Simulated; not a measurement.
# Ir(100) / 4.5 Å vacuum / Pd(100): current against voltage, part 2 of 2

Wanted: I(V), the biased transmission and the potential profile of Ir(100) / 4.5 Å vacuum / Pd(100).

unnamed code; plane-wave DFT, LDA, PAW files; density and current solved under bias between two reservoirs (Landauer), atoms on ideal sites; PAW set soft_1 (the session's first sound run).

So far. Step 2 (Current against voltage): The biased cycles converged, and the potential of a lead differs from one period to the next by at most 60 meV, more than the few hundredths of an eV wanted.

## Step 3: Slope of the curve

This step: plane-wave DFT, LDA, PAW files; density and current solved under bias between two reservoirs (Landauer), differences of the sweep; PAW set soft_1.

dI/dV by differences against bias:

| bias (V) | dI/dV by differences (G0 a cell) |
| --- | --- |
| -0.750 | 0.176 |
| -0.250 | 0.198 |
| 0.250 | 0.155 |
| 0.750 | 0.158 |

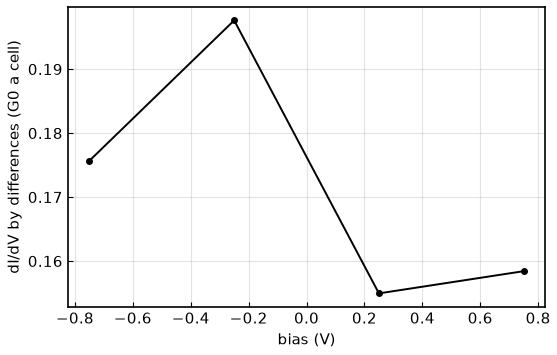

dI/dV by differences, plotted against bias.

Rectification, by row:

| \|V\| (V) | I(+V) / \|I(-V)\| |
| --- | --- |
| 0.5 | 0.7841 |
| 1 | 0.8395 |

## Step 4: The same junction, with changed settings

The run is repeated with changed settings as a check of sensitivity.

This step: plane-wave DFT, LDA, PAW files; density and current solved under bias between two reservoirs (Landauer), atoms on ideal sites; changed: output.current_voltage.fermi_cutoff = 24, output.current_voltage.temperature = 1000.0; PAW set soft_1.

The input, input.yaml:

```yaml
crystal:
  lattice:
    - [2.7148657757, 0.0, 0.0]
    - [0.0, 2.7148657757, 0.0]
    - [0.0, 0.0, 65.4919609702]
  atoms:
    - { symbol: Ir, position: [0.0, 0.0, 0.1068833472] }
    - { symbol: Ir, position: [0.5, 0.5, 0.1361953417] }
    - { symbol: Ir, position: [0.0, 0.0, 0.1655073362] }
    - { symbol: Ir, position: [0.5, 0.5, 0.1948193307] }
    - { symbol: Ir, position: [0.0, 0.0, 0.2241313252] }
    - { symbol: Ir, position: [0.5, 0.5, 0.2534433197] }
    - { symbol: Ir, position: [0.0, 0.0, 0.2827553142] }
    - { symbol: Ir, position: [0.5, 0.5, 0.3120673087] }
    - { symbol: Ir, position: [0.0, 0.0, 0.3413793032] }
    - { symbol: Ir, position: [0.5, 0.5, 0.3706912977] }
    - { symbol: Ir, position: [0.0, 0.0, 0.4000032922] }
    - { symbol: Ir, position: [0.5, 0.5, 0.4293152867] }
    - { symbol: Ir, position: [0.0, 0.0, 0.4586272812] }
    - { symbol: Pd, position: [0.0, 0.0, 0.5273380044] }
    - { symbol: Pd, position: [0.5, 0.5, 0.5578195584] }
    - { symbol: Pd, position: [0.0, 0.0, 0.5883011124] }
    - { symbol: Pd, position: [0.5, 0.5, 0.6187826665] }
    - { symbol: Pd, position: [0.0, 0.0, 0.6492642205] }
    - { symbol: Pd, position: [0.5, 0.5, 0.6797457746] }
    - { symbol: Pd, position: [0.0, 0.0, 0.7102273286] }
    - { symbol: Pd, position: [0.5, 0.5, 0.7407088826] }
    - { symbol: Pd, position: [0.0, 0.0, 0.7711904367] }
    - { symbol: Pd, position: [0.5, 0.5, 0.8016719907] }
    - { symbol: Pd, position: [0.0, 0.0, 0.8321535448] }
    - { symbol: Pd, position: [0.5, 0.5, 0.8626350988] }
    - { symbol: Pd, position: [0.0, 0.0, 0.8931166528] }
kpoints:
  mp_grid: { grid: [7, 7, 1] }
hamiltonian:
  xc: lda
  pseudopotentials: { kind: paw, paw: { folder: soft_1 }, xc_functional: pbe }
scf:
  occupations: { method: fermi_dirac, width: 0.1 }
  max_iter: 80
output:
  current_voltage:
    leads: [[5, 7], [18, 20]]
    bias: [0.5, -0.5, 1.0, -1.0]
    kmesh: [16, 16]
    de: 0.036
    electrode_ends: [12, 13]
    fermi_cutoff: 24
    temperature: 1000.0
  write_potential: true
  write_density: true
  volumetric_format: npy
```

Command:

```console
> dft run input.yaml --threads 4 --pin off --max-ram 15360MiB --backend cpu --events-out ev --progress --plain --runs-dir out
```

Numbers of over 12 decimals in the logs are rounded to 6 here.

Log:

```text
[...]
Crystal: 26 atoms, lattice volume = 482.708 Å³
Basis set: ecut = 420 eV, 9623 PW (Γ)
Bands: 273, of which v1, the nominal top of the filled ones, is band 228 counted from 1 (227 counted from 0)
Symmetry: 8 space group operations
[...]
k-points: 10 of 49
[...]
SCF iter   1: F=—  HF=-240703.609678 eV  |F-HF|=—  |Δ(HF+E_count)|=         —  Δρ=2.98e-1  dr2=6.91e4  ethr=3.10e-3  ⟨swp⟩=6.8  Hψ=10757  notcnv=0  defer=54
[...]
SCF iter  16: F=-240614.880334 eV  HF=-240614.880334 eV  |F-HF|=5.69e-8  |Δ(HF+E_count)|=   3.26e-9  Δρ=1.64e-6  dr2=5.97e-8  ethr=2.20e-11  ⟨swp⟩=12.8  Hψ=9757  notcnv=0
SCF 1 converged in 16 iterations: F = -240614.880334 eV  dr2 = 5.97e-8
[...]
bias +0 V, iteration  1: dr2 5.62e-1 eV, mean Fermi level 16.0767 eV
bias +0 V, iteration  2: dr2 1.38e-2 eV, mean Fermi level 16.0764 eV
bias +0 V, iteration  3: dr2 4.79e-3 eV, mean Fermi level 16.0789 eV
bias +0 V, iteration  4: dr2 9.22e-4 eV, mean Fermi level 16.0772 eV
bias +0 V, iteration  5: dr2 2.00e-4 eV, mean Fermi level 16.0779 eV
bias +0 V, iteration  6: dr2 4.00e-5 eV, mean Fermi level 16.0780 eV
bias +0 V, iteration  7: dr2 7.84e-6 eV, mean Fermi level 16.0780 eV
bias +0 V, iteration  8: dr2 3.14e-6 eV, mean Fermi level 16.0780 eV
bias +0 V, iteration  9: dr2 2.48e-7 eV, mean Fermi level 16.0780 eV
bias +0 V, iteration 10: dr2 6.90e-8 eV, mean Fermi level 16.0780 eV
bias +0.5 V, iteration  1: dr2 1.56e3 eV, mean Fermi level 16.1809 eV
bias +0.5 V, iteration  2: dr2 4.35e1 eV, mean Fermi level 16.1117 eV
bias +0.5 V, iteration  3: dr2 1.97e0 eV, mean Fermi level 16.0913 eV
bias +0.5 V, iteration  4: dr2 6.89e-2 eV, mean Fermi level 16.0888 eV
bias +0.5 V, iteration  5: dr2 2.47e-4 eV, mean Fermi level 16.0875 eV
bias +0.5 V, iteration  6: dr2 3.23e-4 eV, mean Fermi level 16.0874 eV
bias +0.5 V, iteration  7: dr2 3.48e-4 eV, mean Fermi level 16.0886 eV
bias +0.5 V, iteration  8: dr2 1.01e-5 eV, mean Fermi level 16.0877 eV
bias +0.5 V, iteration  9: dr2 5.40e-6 eV, mean Fermi level 16.0878 eV
bias +0.5 V, iteration 10: dr2 2.17e-7 eV, mean Fermi level 16.0877 eV
bias +0.5 V, iteration 11: dr2 1.17e-7 eV, mean Fermi level 16.0877 eV
bias +0.5 V, iteration 12: dr2 1.76e-8 eV, mean Fermi level 16.0877 eV
bias -0.5 V, iteration  1: dr2 6.05e-1 eV, mean Fermi level 16.0719 eV
bias -0.5 V, iteration  2: dr2 1.15e-1 eV, mean Fermi level 16.0736 eV
bias -0.5 V, iteration  3: dr2 1.13e-2 eV, mean Fermi level 16.0726 eV
bias -0.5 V, iteration  4: dr2 6.74e-4 eV, mean Fermi level 16.0732 eV
bias -0.5 V, iteration  5: dr2 1.18e-4 eV, mean Fermi level 16.0732 eV
bias -0.5 V, iteration  6: dr2 6.34e-5 eV, mean Fermi level 16.0731 eV
bias -0.5 V, iteration  7: dr2 2.32e-6 eV, mean Fermi level 16.0731 eV
bias -0.5 V, iteration  8: dr2 5.59e-7 eV, mean Fermi level 16.0732 eV
bias -0.5 V, iteration  9: dr2 1.78e-7 eV, mean Fermi level 16.0732 eV
bias -0.5 V, iteration 10: dr2 3.31e-8 eV, mean Fermi level 16.0732 eV
bias +1 V, iteration  1: dr2 2.84e0 eV, mean Fermi level 16.0991 eV
bias +1 V, iteration  2: dr2 4.60e0 eV, mean Fermi level 16.0971 eV
bias +1 V, iteration  3: dr2 2.69e0 eV, mean Fermi level 16.0990 eV
bias +1 V, iteration  4: dr2 6.38e-1 eV, mean Fermi level 16.1002 eV
bias +1 V, iteration  5: dr2 9.03e-2 eV, mean Fermi level 16.1001 eV
bias +1 V, iteration  6: dr2 1.15e-2 eV, mean Fermi level 16.0993 eV
bias +1 V, iteration  7: dr2 5.46e-3 eV, mean Fermi level 16.0987 eV
bias +1 V, iteration  8: dr2 3.23e-3 eV, mean Fermi level 16.0988 eV
[...]
bias +1 V, iteration 16: dr2 4.11e-8 eV, mean Fermi level 16.0988 eV
bias -1 V, iteration  1: dr2 4.98e0 eV, mean Fermi level 16.0683 eV
bias -1 V, iteration  2: dr2 2.15e0 eV, mean Fermi level 16.0708 eV
bias -1 V, iteration  3: dr2 3.77e-1 eV, mean Fermi level 16.0685 eV
bias -1 V, iteration  4: dr2 3.61e-2 eV, mean Fermi level 16.0699 eV
bias -1 V, iteration  5: dr2 3.23e-3 eV, mean Fermi level 16.0701 eV
bias -1 V, iteration  6: dr2 3.28e-4 eV, mean Fermi level 16.0699 eV
bias -1 V, iteration  7: dr2 8.59e-5 eV, mean Fermi level 16.0700 eV
bias -1 V, iteration  8: dr2 2.47e-5 eV, mean Fermi level 16.0702 eV
bias -1 V, iteration  9: dr2 7.13e-6 eV, mean Fermi level 16.0702 eV
bias -1 V, iteration 10: dr2 2.83e-7 eV, mean Fermi level 16.0701 eV
bias -1 V, iteration 11: dr2 3.10e-8 eV, mean Fermi level 16.0701 eV
transmission: 203 of 2025 steps passed
transmission: 405 of 2025 steps passed
[...]
transmission: 2025 of 2025 steps passed
[...]
SCF converged after 16 iterations
Free energy (F): -240614.880334 eV
[...]
Internal energy: -240613.678526 eV  (E = F + TS)
E sigma→0 (E₀):  -240614.279430 eV
Entropy (-TS):   -1.201807 eV (-46.223 meV/atom)
Fermi energy:    16.074143 eV
[...]
--- Band table (eV; the first three rows and the last of 10) ---
  k-point 0: bands = [... 224 lower, 15.7087, 15.7434, 15.7434, 15.7770, 15.8083, 15.9093, 15.9835, 15.9938, ... 41 higher]
  k-point 1: bands = [... 224 lower, 15.3798, 15.4693, 15.5565, 15.5722, 15.6528, 15.6973, 15.7068, 15.7170, ... 41 higher]
  k-point 2: bands = [... 224 lower, 15.5530, 15.6025, 15.6403, 15.6559, 15.6568, 15.6934, 15.8224, 15.8457, ... 41 higher]
  k-point 9: bands = [... 224 lower, 17.0566, 17.0576, 17.0651, 17.0732, 17.0919, 17.1267, 17.2115, 17.3210, ... 41 higher]
--- Current–voltage curve ---
[...]
electrodes : end at 30.04 and 34.54 Å
  density    : 310 bands, filled at a thermal energy of 1.000e-1 eV; current at 1000 K
[...]
-0.5    -7.6398e-6          -6.5576e-6           -7.6382e-6       9.3576e-8     -0.464          -8.14e-3           50.9   10
[...]
-1    -1.4312e-5          -1.3298e-5           -1.4297e-5       1.2259e-7     -0.923          -1.60e-2           60.2   11
  At 0 V the conductance is 1.2928e-5 S, 1.7540e14 S/m².
```

Run time: 54 min. Hardware: 4 threads of Arm Neoverse V1, shared host; peak memory 3.5 GiB; 2.7 h of CPU time.

Numbers from this step:

```yaml
conductance_at_0_v: 1.75e14 S/m²
conductance_at_0_v_per_cell: 0.1669 G₀
current_at_0p5_v: 6.07e-6 A
current_at_minus_0p5_v: -7.64e-6 A
current_at_1_v: 1.22e-5 A
current_at_minus_1_v: -1.43e-5 A
i_v_at_the_lowest_positive_bias_per_cell: 0.1567 G₀
```

Cell area 7.370 Å². Table of current through one cell, I by bias:

| bias (V) | current through one cell, I (μA) |
| --- | --- |
| -1.000 | -14.3 |
| -0.500 | -7.64 |
| 0.000 | 0 |
| 0.500 | 6.07 |
| 1.000 | 12.2 |

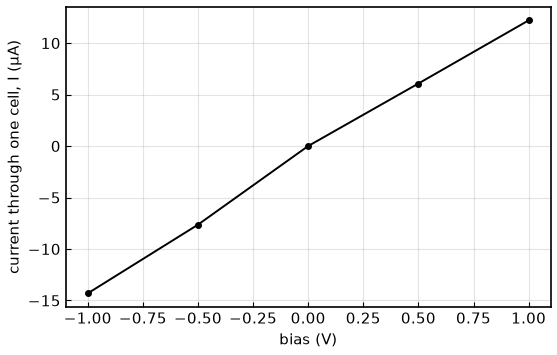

Current through one cell, I against bias.

Curves for up to five of the biases; the window between the two Fermi levels is ±V/2. Table of transmission per spin, zone mean by energy, zero at the mean Fermi level; read off at these points:

```csv
energy (eV),0 V,0.5 V,-0.5 V,1 V,-1 V
-2.50,-,-,-,0.0121,0.0122
-2.00,0.0334,0.0563,0.0390,0.0739,0.0354
-1.76,0.0595,0.136,0.0416,0.0445,0.0420
-1.50,0.114,0.0945,0.0661,0.101,0.0738
-1.12,0.191,0.146,0.123,0.138,0.119
-1.00,0.196,0.165,0.137,0.147,0.127
-0.86,0.218,0.163,0.160,0.154,0.148
-0.68,0.232,0.198,0.189,0.183,0.155
-0.50,0.229,0.220,0.228,0.191,0.195
-0.40,0.227,0.185,0.271,0.171,0.182
-0.36,0.252,0.173,0.251,0.182,0.190
0.00,0.152,0.158,0.200,0.149,0.177
0.50,0.142,0.141,0.126,0.144,0.129
1.00,0.134,0.135,0.132,0.153,0.131
1.50,0.151,0.152,0.147,0.158,0.147
2.00,0.181,0.179,0.181,0.183,0.182
2.50,-,-,-,0.222,0.215
```

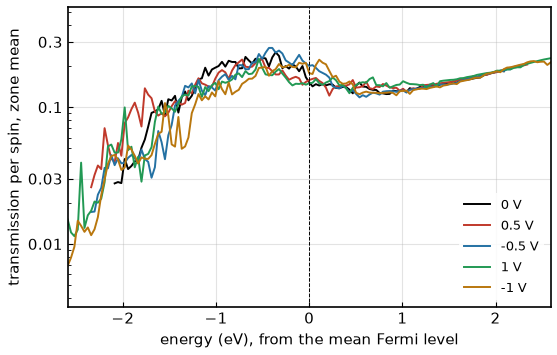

Transmission per spin, zone mean against energy.

Open channels of the leads at 0 V, zone mean against energy, zero at the Fermi level:

| energy (eV) | channels left | channels right |
| --- | --- | --- |
| -2.016 | 1.90 | 2.18 |
| -1.800 | 2.19 | 2.13 |
| -1.584 | 2.05 | 2.37 |
| -1.404 | 1.86 | 2.30 |
| -1.188 | 1.88 | 2.14 |
| -1.008 | 1.89 | 2.25 |
| -0.792 | 1.80 | 2.12 |
| -0.612 | 1.67 | 2.07 |
| -0.396 | 1.69 | 2.33 |
| -0.216 | 1.86 | 2.09 |
| 0.000 | 2.06 | 1.50 |
| 0.216 | 2.12 | 0.793 |
| 0.396 | 2.12 | 0.676 |
| 0.612 | 2.38 | 0.676 |
| 0.792 | 2.30 | 0.738 |
| 1.008 | 1.75 | 0.770 |
| 1.188 | 1.19 | 0.770 |
| 1.404 | 1.02 | 0.785 |
| 1.584 | 0.941 | 0.816 |
| 1.800 | 1.01 | 0.879 |
| 2.016 | 0.930 | 0.910 |

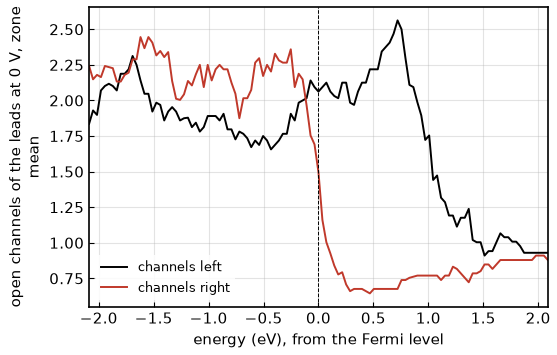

Open channels of the leads at 0 V, zone mean, plotted against energy.

Table of Hartree potential energy less that at 0 V, planar mean by z:

| z (Å) | 0.5 V (eV) | -0.5 V (eV) | 1 V (eV) | -1 V (eV) |
| --- | --- | --- | --- | --- |
| 5 | 0.235 | -0.232 | 0.475 | -0.461 |
| 10 | 0.259 | -0.253 | 0.520 | -0.505 |
| 15 | 0.254 | -0.246 | 0.509 | -0.490 |
| 20 | 0.239 | -0.234 | 0.476 | -0.465 |
| 25 | 0.217 | -0.227 | 0.433 | -0.454 |
| 30 | 0.204 | -0.222 | 0.409 | -0.460 |
| 35 | -0.225 | 0.223 | -0.457 | 0.440 |
| 40 | -0.231 | 0.232 | -0.462 | 0.462 |
| 45 | -0.232 | 0.232 | -0.463 | 0.463 |
| 50 | -0.234 | 0.239 | -0.468 | 0.480 |
| 55 | -0.240 | 0.244 | -0.478 | 0.491 |
| 60 | -0.229 | 0.233 | -0.455 | 0.470 |
| 65 | -0.0112 | 0.0137 | -0.0159 | 0.0334 |

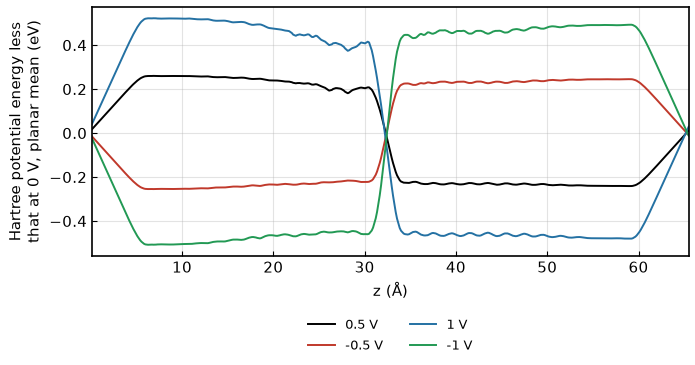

Hartree potential energy less that at 0 V, planar mean, plotted against z.

With the changed settings the conductance at 0 V moves by 6.8 % from the earlier run's 1.6e14 S/m².

## Step 5: Outcome

```json
{
 "conductance at 0 V": "1.6e14 S/m²",
 "current density at -1 V": "-1.96e14 A/m²",
 "current density at -0.5 V": "-1.04e14 A/m²",
 "current density at 0.5 V": "8.14e13 A/m²",
 "current density at 1 V": "1.65e14 A/m²",
 "voltage drop at 1 V": "0.917 V"
}
```

The junction passes 1.6e14 A/m² at 1 V and has a conductance of 1.6e14 S/m² at 0 V. With 0.16 G0 per surface cell the junction lies between tunnelling and contact. 91.7 % of the bias falls between the cuts in the two leads at 1 V, the rest at the reservoirs. From 0.5 to 1 V in size, I/V changes by a factor of 1.0 on the positive branch (near linear) and 0.94 on the negative one (near linear). At ±1 V the current is 1.2 times larger when the upper lead has the higher Fermi level, and the half mesh gives the same sense (1.1). The leads' potential fails to repeat by up to 60 meV, more than the few hundredths of an eV wanted. On every other k-point the current differs by up to 16 % (at -0.5 V), so the mesh isn't converged. Spin-orbit coupling is left out, which matters for Ir. Pd(100) is compressed by 1.3 % in plane to fit Ir(100), at its own atomic volume.

[Logs are printed without paths, hosts, clocks, repeated set-up lines and the standing remarks that a program may print on its own settings, such as how far it seeks lower states.]

[Hosts, paths, dates, database ids (printed as entryN), source tags and the programs' standing remarks are cut or masked in the printed files.]
